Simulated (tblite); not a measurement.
## Geometry relaxation, with input and output: C3H7NOSi (part 1 of 2)

System: C3H7NOSi.
Method: GFN2-xTB geometry optimisation, gas phase (tblite 0.8.0).

It belongs to a series of runs on one base structure; here: H on Si replaced by NHCHO.

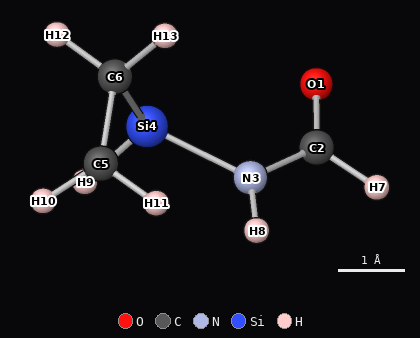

Figure 1. The structure as given in the input (ball-and-stick view, seen at a tilt; atoms are numbered from 1 in the order of the input).

**Input**
```
{"job": {"kind": "relax", "xc": "GFN2-xTB", "basis": "xTB"}, "charge": 0, "multiplicity": 1}
O      2.603900     1.206800     1.090800
C      2.412300     0.226900     0.382900
N      1.274300    -0.138900    -0.240800
Si    -0.164200     0.863800    -0.128500
C     -1.732100    -0.764400    -0.451300
C     -1.535600     0.105100     0.704400
H      3.224600    -0.504400     0.202700
H      1.212900    -0.961000    -0.808700
H     -0.379500     1.558900    -1.398400
H     -2.175900    -0.349800    -1.354800
H     -1.075800    -1.609700    -0.616100
H     -2.366500     0.769300     0.945300
H     -1.302700    -0.402200     1.654600
```

The first line tells a small driver script what to run in tblite; the rest is the geometry in Å.

Run on 1 CPU thread, shared host.

Launched with:
```bash
OMP_NUM_THREADS=1 python <driver script> task.json out
```

**What the program printed**
```
step      E/eV     max force
  0    -506.54326    4.214
  1    -506.78490    1.929
  2    -506.87501    1.509
  3    -507.00532    1.590
  4    -507.19979    1.821
  5    -507.27780    1.659
  6    -507.43375    1.623
  7    -507.56367    1.550
  8    -507.63796    1.029
  9    -507.69225    0.885
 10    -507.72867    0.790
 11    -507.77510    0.657
 12    -507.81106    0.607
 13    -507.84739    0.531
 14    -507.87174    0.597
 15    -507.89225    0.509
 16    -507.91137    0.441
 17    -507.93058    0.332
 18    -507.94341    0.291
 19    -507.95238    0.302
 20    -507.95920    0.238
 21    -507.96319    0.167
 22    -507.96560    0.150
 23    -507.96812    0.194
 24    -507.97227    0.231
 25    -507.97964    0.257
 26    -507.98792    0.239
 27    -507.99620    0.256
 28    -508.00238    0.192
 29    -508.00637    0.170
 30    -508.00926    0.152
 31    -508.01146    0.110
 32    -508.01278    0.096
 33    -508.01368    0.074
 34    -508.01466    0.109
 35    -508.01594    0.127
 36    -508.01756    0.134
 37    -508.01948    0.197
 38    -508.02131    0.109
 39    -508.02295    0.111
 40    -508.02413    0.114
 41    -508.02545    0.112
 42    -508.02665    0.091
 43    -508.02782    0.096
 44    -508.02875    0.073
 45    -508.02945    0.062
 46    -508.02995    0.048
 47    -508.03027    0.045
 48    -508.03046    0.048
 49    -508.03065    0.045
 50    -508.03091    0.040
 51    -508.03121    0.041
 52    -508.03145    0.042
 53    -508.03159    0.035
 54    -508.03171    0.031
 55    -508.03186    0.037
 56    -508.03202    0.032
 57    -508.03217    0.036
 58    -508.03229    0.030
 59    -508.03239    0.029
 60    -508.03246    0.023
 61    -508.03250    0.015
 62    -508.03252    0.013
 63    -508.03255    0.012
 64    -508.03258    0.015
 65    -508.03261    0.019
 66    -508.03264    0.019
 67    -508.03266    0.015
 68    -508.03268    0.012
 69    -508.03270    0.009
```

**Trajectory as extended XYZ (Å, eV, eV/Å), 36 of the 70 frames kept, from step=0 to step=69**
```
13
Properties=species:S:1:pos:R:3:forces:R:3 step=0 energy=-506.54326
O     2.6039    1.2068    1.0908   -0.8990  -1.2930  -1.2270
C     2.4123    0.2269    0.3829    0.8470   0.4390   0.6950
N     1.2743   -0.1389   -0.2408   -0.3330   0.9510   0.4600
Si   -0.1642    0.8638   -0.1285    2.1240   1.2870  -1.8470
C    -1.7321   -0.7644   -0.4513    1.0080   0.7670  -0.9410
C    -1.5356    0.1051    0.7044   -2.9320  -1.3710   2.6980
H     3.2246   -0.5044    0.2027    0.0820   0.0320   0.0080
H     1.2129   -0.9610   -0.8087    0.5670  -0.3150  -0.0410
H    -0.3795    1.5589   -1.3984    0.1300   0.0000   0.1640
H    -2.1759   -0.3498   -1.3548   -0.2200  -0.3660   0.5410
H    -1.0758   -1.6097   -0.6161   -0.4160  -0.0110   0.2490
H    -2.3665    0.7693    0.9453   -0.0190  -0.0730  -0.3070
H    -1.3027   -0.4022    1.6546    0.0600  -0.0480  -0.4530
13
Properties=species:S:1:pos:R:3:forces:R:3 step=2 energy=-506.87501
O     2.5845    1.1981    1.0760   -0.4140  -0.7610  -0.7070
C     2.4257    0.2129    0.3818    0.0790   0.6570   0.5090
N     1.2741   -0.1237   -0.2329    0.1650  -0.2910  -0.2110
Si   -0.1321    0.8890   -0.1605   -0.6440  -0.0670   0.3890
C    -1.6977   -0.7350   -0.4656    1.2060   0.8960  -0.1440
C    -1.5922    0.0728    0.7449   -0.0030  -0.0480  -0.3530
H     3.2282   -0.5050    0.2026    0.3300  -0.2380  -0.0390
H     1.2301   -0.9630   -0.8048    0.4260   0.1630   0.2400
H    -0.3766    1.5619   -1.3999    0.0400   0.2230  -0.3800
H    -2.1856   -0.3587   -1.3423   -0.4410  -0.1470   0.2070
H    -1.0879   -1.6115   -0.6083   -0.3380  -0.1010   0.2610
H    -2.3758    0.7726    0.9391   -0.4990   0.1490  -0.0620
H    -1.2992   -0.4100    1.6522    0.0960  -0.4340   0.2910
13
Properties=species:S:1:pos:R:3:forces:R:3 step=4 energy=-507.19979
O     2.5363    1.1878    1.0437    0.2590  -0.3060  -0.0850
C     2.4341    0.1827    0.3734   -0.0380   0.9970   0.4560
N     1.2909   -0.1239   -0.2367   -0.5720   0.1790  -0.0750
Si   -0.1601    0.9018   -0.1618   -0.5680  -1.3020  -0.3170
C    -1.5407   -0.6168   -0.5055    0.7380   0.0880  -1.3540
C    -1.6507    0.0404    0.7658    0.6470   1.2980   1.1020
H     3.2594   -0.5245    0.1999    0.0670  -0.0240   0.0690
H     1.2906   -0.9553   -0.7813   -0.0530  -0.5940  -0.4090
H    -0.3689    1.5861   -1.4349    0.1750   0.1060   0.3150
H    -2.2386   -0.3832   -1.3065   -0.0210  -0.1290   0.4870
H    -1.1341   -1.6229   -0.5739   -0.2420   0.2300   0.2350
H    -2.4336    0.7873    0.9262    0.1020  -0.6760   0.0370
H    -1.2890   -0.4590    1.6738   -0.4950   0.1330  -0.4590
13
Properties=species:S:1:pos:R:3:forces:R:3 step=6 energy=-507.43375
O     2.5310    1.1861    1.0385    0.3550   0.5030   0.4710
C     2.4326    0.1924    0.3761   -0.1450  -0.1270  -0.2870
N     1.2847   -0.1242   -0.2420   -0.0270  -0.0340   0.0200
Si   -0.1914    0.8635   -0.1719   -0.1590  -1.2000  -1.0810
C    -1.4745   -0.5780   -0.5503    0.1780   0.1960  -0.0450
C    -1.6406    0.0677    0.7880    0.6170   0.6380   0.1530
H     3.2700   -0.5303    0.2016   -0.2800   0.2670   0.1180
H     1.3087   -0.9676   -0.7838   -0.1600  -0.2280  -0.1970
H    -0.3601    1.6003   -1.4362    0.2440   0.2580   0.6010
H    -2.2530   -0.3944   -1.2783   -0.0550  -0.0200   0.1960
H    -1.1566   -1.6148   -0.5556   -0.0860   0.1200   0.1230
H    -2.4538    0.7732    0.9250   -0.0100  -0.4980   0.1610
H    -1.3013   -0.4733    1.6711   -0.4710   0.1250  -0.2330
13
Properties=species:S:1:pos:R:3:forces:R:3 step=8 energy=-507.63796
O     2.5522    1.1984    1.0547   -0.0670   0.0180  -0.0550
C     2.4246    0.2132    0.3759    0.1320  -0.1190   0.0000
N     1.2815   -0.1339   -0.2470    0.4170  -0.1880   0.0220
Si   -0.2065    0.7813   -0.2378    0.5400  -0.0270  -0.8750
C    -1.4614   -0.5731   -0.5674   -0.2020   0.0260   0.3790
C    -1.5926    0.1213    0.7995   -0.2070  -0.2780  -0.1920
H     3.2562   -0.5160    0.2093   -0.1930   0.2180   0.0570
H     1.3011   -0.9837   -0.7965    0.0680   0.0980   0.1050
H    -0.3420    1.6238   -1.4001    0.2190   0.6380   0.1610
H    -2.2574   -0.3965   -1.2587   -0.3700  -0.0070  -0.0790
H    -1.1664   -1.6026   -0.5434   -0.0690  -0.3520   0.1130
H    -2.4588    0.7373    0.9361   -0.2010   0.0650   0.1290
H    -1.3349   -0.4690    1.6578   -0.0660  -0.0910   0.2340
13
Properties=species:S:1:pos:R:3:forces:R:3 step=10 energy=-507.72867
O     2.5583    1.2053    1.0588   -0.1910  -0.0410  -0.1700
C     2.4294    0.2202    0.3788    0.1250   0.1320   0.2020
N     1.3010   -0.1473   -0.2484    0.0920  -0.0300  -0.0680
Si   -0.1869    0.7363   -0.3148   -0.1420   0.1790   0.1350
C    -1.4718   -0.5772   -0.5602   -0.4170  -0.4290  -0.0940
C    -1.5790    0.1349    0.7976   -0.0490  -0.1560  -0.1710
H     3.2420   -0.4987    0.2163    0.3240  -0.1440   0.0160
H     1.3028   -0.9902   -0.7986    0.3100  -0.1530   0.0390
H    -0.3193    1.6783   -1.3755    0.2060   0.7520  -0.1300
H    -2.2790   -0.3989   -1.2514   -0.1640  -0.1180   0.0930
H    -1.1768   -1.6148   -0.5308   -0.2190  -0.1430   0.0780
H    -2.4696    0.7224    0.9484    0.0360   0.1400  -0.0110
H    -1.3554   -0.4699    1.6621    0.0910   0.0110   0.0810
13
Properties=species:S:1:pos:R:3:forces:R:3 step=12 energy=-507.81106
O     2.5470    1.2172    1.0535   -0.0640   0.1260   0.0080
C     2.4427    0.2242    0.3884   -0.1090  -0.0490  -0.0980
N     1.3264   -0.1606   -0.2552   -0.3470   0.1730  -0.1570
Si   -0.1831    0.7059   -0.3873   -0.3960   0.3590   0.2870
C    -1.4958   -0.5981   -0.5611   -0.3050  -0.3640  -0.2130
C    -1.5771    0.1321    0.7876    0.0570   0.0620   0.0530
H     3.2557   -0.4929    0.2255    0.4000  -0.1190   0.1120
H     1.3347   -1.0083   -0.7953    0.3740  -0.2210   0.0240
H    -0.2789    1.7894   -1.3577    0.2160   0.0430   0.3290
H    -2.3204   -0.4136   -1.2358   -0.0410  -0.2170   0.1160
H    -1.2087   -1.6420   -0.5100   -0.2730   0.0080  -0.0300
H    -2.4795    0.7190    0.9579    0.3540   0.0070  -0.1640
H    -1.3675   -0.4718    1.6718    0.1330   0.1940  -0.2660
13
Properties=species:S:1:pos:R:3:forces:R:3 step=14 energy=-507.87174
O     2.5315    1.2254    1.0442    0.0430   0.0140   0.0120
C     2.4451    0.2227    0.3891   -0.1960  -0.1060  -0.2660
N     1.3263   -0.1599   -0.2692   -0.1020   0.0270  -0.1330
Si   -0.2072    0.7119   -0.4060    0.0450  -0.0110   0.0730
C    -1.5183   -0.6203   -0.5690   -0.0260   0.0520   0.0230
C    -1.5788    0.1254    0.7788    0.1120   0.1120  -0.0210
H     3.2875   -0.4959    0.2379   -0.1500   0.2250   0.1600
H     1.3796   -1.0272   -0.7874    0.1070   0.0650   0.0840
H    -0.2423    1.8599   -1.3322    0.1350  -0.3080   0.4930
H    -2.3541   -0.4371   -1.2227   -0.1340  -0.1850  -0.0060
H    -1.2455   -1.6642   -0.4996   -0.1620  -0.0270  -0.0860
H    -2.4674    0.7245    0.9522    0.1890   0.0240  -0.1350
H    -1.3609   -0.4646    1.6663    0.1370   0.1190  -0.1980
13
Properties=species:S:1:pos:R:3:forces:R:3 step=16 energy=-507.91137
O     2.5263    1.2269    1.0370   -0.0900   0.0150  -0.0590
C     2.4335    0.2252    0.3776    0.0040   0.0480  -0.0230
N     1.3191   -0.1582   -0.2869    0.1650  -0.0800  -0.0480
Si   -0.2219    0.7051   -0.4128    0.3960  -0.1430  -0.1310
C    -1.5357   -0.6322   -0.5737    0.0560   0.1570   0.0710
C    -1.5659    0.1339    0.7704   -0.0750  -0.1020  -0.1150
H     3.2948   -0.4823    0.2560   -0.3340   0.1670   0.0200
H     1.4106   -1.0368   -0.7798   -0.0910   0.0890   0.0030
H    -0.2101    1.8826   -1.2806    0.0680  -0.1930   0.3210
H    -2.3824   -0.4634   -1.2151   -0.1550  -0.0740  -0.0260
H    -1.2781   -1.6784   -0.4997   -0.0570  -0.0410  -0.0490
H    -2.4463    0.7289    0.9405   -0.0770   0.2080  -0.0500
H    -1.3483   -0.4509    1.6494    0.1900  -0.0530   0.0870
13
Properties=species:S:1:pos:R:3:forces:R:3 step=18 energy=-507.94341
O     2.5151    1.2348    1.0282   -0.2250   0.1790  -0.0460
C     2.4237    0.2345    0.3678    0.0780   0.1650   0.1770
N     1.3258   -0.1627   -0.3072    0.1850  -0.0820  -0.0160
Si   -0.2124    0.6773   -0.4416    0.0760  -0.1240   0.0370
C    -1.5538   -0.6396   -0.5776   -0.0280  -0.0290  -0.0700
C    -1.5546    0.1402    0.7572   -0.1030  -0.1200  -0.0380
H     3.2819   -0.4589    0.2752   -0.0600  -0.1220  -0.0950
H     1.4362   -1.0469   -0.7756   -0.1030  -0.0870  -0.1190
H    -0.1686    1.9074   -1.2054    0.0400  -0.0430   0.0820
H    -2.4218   -0.4940   -1.2049    0.0140   0.0550   0.0380
H    -1.3165   -1.6945   -0.4998    0.0220   0.0690  -0.0150
H    -2.4309    0.7428    0.9281   -0.0240   0.1930  -0.0230
H    -1.3286   -0.4400    1.6379    0.1280  -0.0540   0.0880
13
Properties=species:S:1:pos:R:3:forces:R:3 step=20 energy=-507.95920
O     2.4937    1.2528    1.0212   -0.1890   0.1350  -0.0500
C     2.4216    0.2461    0.3701    0.0040   0.0420   0.0610
N     1.3401   -0.1693   -0.3196    0.0010  -0.0400  -0.0150
Si   -0.2028    0.6548   -0.4525   -0.1220  -0.0540   0.1060
C    -1.5652   -0.6445   -0.5831   -0.0310  -0.0580  -0.0470
C    -1.5554    0.1358    0.7487   -0.0060   0.0050   0.0960
H     3.2711   -0.4527    0.2809    0.1200  -0.0870  -0.0050
H     1.4446   -1.0577   -0.7805   -0.0050  -0.0940  -0.0870
H    -0.1427    1.9157   -1.1569    0.0270  -0.0200  -0.0030
H    -2.4434   -0.5075   -1.1982    0.0520   0.1190  -0.0030
H    -1.3362   -1.7001   -0.5018    0.0610   0.0230  -0.0060
H    -2.4212    0.7632    0.9188    0.1230   0.0170  -0.0050
H    -1.3087   -0.4362    1.6352   -0.0340   0.0130  -0.0420
13
Properties=species:S:1:pos:R:3:forces:R:3 step=22 energy=-507.96560
O     2.4744    1.2662    1.0154   -0.1050  -0.0420  -0.0980
C     2.4210    0.2513    0.3738   -0.0580  -0.0510  -0.0690
N     1.3457   -0.1741   -0.3239   -0.0540  -0.0580  -0.0010
Si   -0.2033    0.6454   -0.4454    0.0190   0.0390  -0.0050
C    -1.5695   -0.6472   -0.5857    0.0080   0.0170   0.0470
C    -1.5577    0.1319    0.7497    0.0480   0.0150   0.0380
H     3.2718   -0.4550    0.2819    0.0520   0.1030   0.0930
H     1.4445   -1.0647   -0.7873    0.0420   0.0040  -0.0100
H    -0.1350    1.9118   -1.1427    0.0140  -0.0500   0.0060
H    -2.4462   -0.5035   -1.1982    0.0170   0.0990  -0.0360
H    -1.3368   -1.7002   -0.5045    0.0360  -0.0350  -0.0100
H    -2.4117    0.7741    0.9151    0.0730  -0.0150   0.0330
H    -1.3018   -0.4356    1.6341   -0.0930  -0.0260   0.0120
13
Properties=species:S:1:pos:R:3:forces:R:3 step=24 energy=-507.97227
O     2.4490    1.2742    1.0027   -0.0300  -0.1070  -0.0860
C     2.4162    0.2506    0.3720   -0.0640  -0.0340  -0.0890
N     1.3445   -0.1830   -0.3256   -0.0130  -0.1060  -0.0030
Si   -0.2036    0.6404   -0.4345    0.1560   0.0770  -0.1030
C    -1.5708   -0.6478   -0.5841    0.0310   0.0620   0.0600
C    -1.5558    0.1297    0.7553    0.0540  -0.0400  -0.0770
H     3.2783   -0.4501    0.2890   -0.0590   0.1970   0.1050
H     1.4449   -1.0703   -0.7954    0.0460   0.0060   0.0050
H    -0.1314    1.9023   -1.1387    0.0100  -0.0320   0.0110
H    -2.4417   -0.4875   -1.2023    0.0350   0.0220   0.0090
H    -1.3298   -1.7006   -0.5083   -0.0460   0.0140  -0.0210
H    -2.3982    0.7813    0.9163   -0.0520   0.0390   0.0620
H    -1.3061   -0.4386    1.6357   -0.0680  -0.0970   0.1260
13
Properties=species:S:1:pos:R:3:forces:R:3 step=26 energy=-507.98792
O     2.3728    1.2937    0.9596    0.0420  -0.0950  -0.0270
C     2.3963    0.2504    0.3585   -0.0170   0.1010   0.0240
N     1.3443   -0.2193   -0.3377    0.0820  -0.1400  -0.0220
Si   -0.1919    0.6181   -0.4328    0.1610   0.1550  -0.0710
C    -1.5763   -0.6477   -0.5813    0.0100   0.0720   0.0260
C    -1.5419    0.1248    0.7640    0.0100  -0.0820  -0.1110
H     3.2902   -0.4140    0.3236   -0.1620   0.1710   0.0230
H     1.4629   -1.0950   -0.8175    0.0510  -0.1310  -0.0380
H    -0.1025    1.8963   -1.1021    0.0030  -0.0170  -0.0220
H    -2.4416   -0.4544   -1.2037    0.1110  -0.1090   0.1020
H    -1.3328   -1.7049   -0.5166   -0.1750   0.1580  -0.0410
H    -2.3621    0.8046    0.9223   -0.0900   0.0180   0.0480
H    -1.3218   -0.4521    1.6462   -0.0250  -0.1000   0.1100
13
Properties=species:S:1:pos:R:3:forces:R:3 step=28 energy=-508.00238
O     2.2924    1.3132    0.9126   -0.0190   0.0330   0.0280
C     2.3729    0.2550    0.3428    0.0080   0.0760   0.0700
N     1.3506   -0.2659   -0.3555    0.0860  -0.0530  -0.0220
Si   -0.1717    0.5969   -0.4405    0.0450   0.0570   0.1330
C    -1.5790   -0.6406   -0.5805   -0.0300   0.0310   0.0190
C    -1.5258    0.1180    0.7689    0.0000   0.0040   0.0200
H     3.2922   -0.3629    0.3639   -0.0800   0.0200  -0.0690
H     1.4927   -1.1330   -0.8422    0.0600  -0.1570  -0.0190
H    -0.0634    1.8966   -1.0535    0.0050   0.0380  -0.0970
H    -2.4439   -0.4330   -1.1950    0.0470  -0.0770   0.0480
H    -1.3562   -1.7020   -0.5260   -0.1370   0.1320  -0.0290
H    -2.3269    0.8284    0.9287    0.0230  -0.1070   0.0040
H    -1.3382   -0.4704    1.6585   -0.0070   0.0040  -0.0850
13
Properties=species:S:1:pos:R:3:forces:R:3 step=30 energy=-508.00926
O     2.2510    1.3232    0.8910   -0.0750   0.0310   0.0200
C     2.3613    0.2584    0.3373   -0.0100   0.0110   0.0150
N     1.3577   -0.2919   -0.3644    0.0160   0.0250  -0.0120
Si   -0.1580    0.5939   -0.4322    0.0430  -0.0550   0.1350
C    -1.5759   -0.6301   -0.5791   -0.0410   0.0100   0.0020
C    -1.5195    0.1136    0.7735    0.0490   0.0660   0.0430
H     3.2893   -0.3367    0.3788    0.0300  -0.0370  -0.0640
H     1.5111   -1.1590   -0.8539    0.0390  -0.0240   0.0660
H    -0.0475    1.8948   -1.0422    0.0100   0.0290  -0.0910
H    -2.4405   -0.4254   -1.1884   -0.0570   0.0360  -0.0370
H    -1.3747   -1.6918   -0.5322   -0.0260  -0.0110   0.0010
H    -2.3113    0.8335    0.9328    0.0060  -0.0850   0.0120
H    -1.3474   -0.4822    1.6613    0.0170   0.0050  -0.0910
13
Properties=species:S:1:pos:R:3:forces:R:3 step=32 energy=-508.01278
O     2.2329    1.3256    0.8855   -0.0480  -0.0440   0.0050
C     2.3579    0.2584    0.3371    0.0090   0.0070  -0.0160
N     1.3607   -0.3004   -0.3651    0.0020   0.0300   0.0070
Si   -0.1497    0.5982   -0.4142    0.0290  -0.0260  -0.0240
C    -1.5718   -0.6212   -0.5775   -0.0270  -0.0010  -0.0200
C    -1.5170    0.1132    0.7791    0.0300   0.0300  -0.0090
H     3.2903   -0.3312    0.3768    0.0250   0.0180  -0.0260
H     1.5169   -1.1688   -0.8540    0.0130   0.0300   0.0890
H    -0.0492    1.8884   -1.0587    0.0170  -0.0460  -0.0170
H    -2.4346   -0.4158   -1.1892   -0.0550   0.0740  -0.0280
H    -1.3785   -1.6838   -0.5351    0.0020  -0.0410   0.0110
H    -2.3097    0.8281    0.9377   -0.0420   0.0020   0.0370
H    -1.3526   -0.4902    1.6599    0.0430  -0.0340  -0.0100
13
Properties=species:S:1:pos:R:3:forces:R:3 step=34 energy=-508.01466
O     2.2185    1.3258    0.8828    0.0070  -0.0540   0.0150
C     2.3566    0.2590    0.3358    0.0120   0.0270   0.0040
N     1.3628   -0.3036   -0.3656    0.0200   0.0050   0.0160
Si   -0.1443    0.5971   -0.4075   -0.0430   0.0180  -0.0980
C    -1.5724   -0.6174   -0.5784   -0.0120   0.0010  -0.0060
C    -1.5136    0.1151    0.7817   -0.0350  -0.0330  -0.0320
H     3.2930   -0.3264    0.3746    0.0020   0.0640  -0.0090
H     1.5214   -1.1731   -0.8484    0.0030  -0.0210   0.0450
H    -0.0474    1.8823   -1.0662    0.0230  -0.0710   0.0110
H    -2.4357   -0.4053   -1.1910    0.0130   0.0460   0.0200
H    -1.3810   -1.6823   -0.5359   -0.0280   0.0240  -0.0020
H    -2.3102    0.8258    0.9427   -0.0080   0.0100   0.0390
H    -1.3521   -0.4963    1.6578    0.0470  -0.0170  -0.0040
13
Properties=species:S:1:pos:R:3:forces:R:3 step=35 energy=-508.01594
O     2.2064    1.3255    0.8806    0.0300   0.0130   0.0500
C     2.3552    0.2604    0.3340    0.0170   0.0050   0.0150
N     1.3654   -0.3065   -0.3669    0.0020  -0.0240  -0.0010
Si   -0.1411    0.5942   -0.4075   -0.0830   0.0110  -0.0950
C    -1.5745   -0.6152   -0.5796   -0.0080   0.0030   0.0080
C    -1.5110    0.1162    0.7822   -0.0650  -0.0670  -0.0310
H     3.2947   -0.3191    0.3743    0.0110   0.0690  -0.0060
H     1.5268   -1.1782   -0.8431   -0.0040  -0.0510   0.0150
H    -0.0422    1.8780   -1.0668    0.0250  -0.0540   0.0020
H    -2.4386   -0.3975   -1.1910    0.0490   0.0280   0.0390
H    -1.3862   -1.6816   -0.5365   -0.0440   0.0570  -0.0150
H    -2.3094    0.8250    0.9472    0.0250   0.0040   0.0350
H    -1.3498   -0.5008    1.6554    0.0450   0.0060  -0.0180
```

The GFN2-xTB geometry optimisation behind this (13 atoms in its input) took 0.27 s of wall time on one thread of Arm Neoverse V2, with a peak memory of 0.18 GiB. The machine was shared with other jobs.
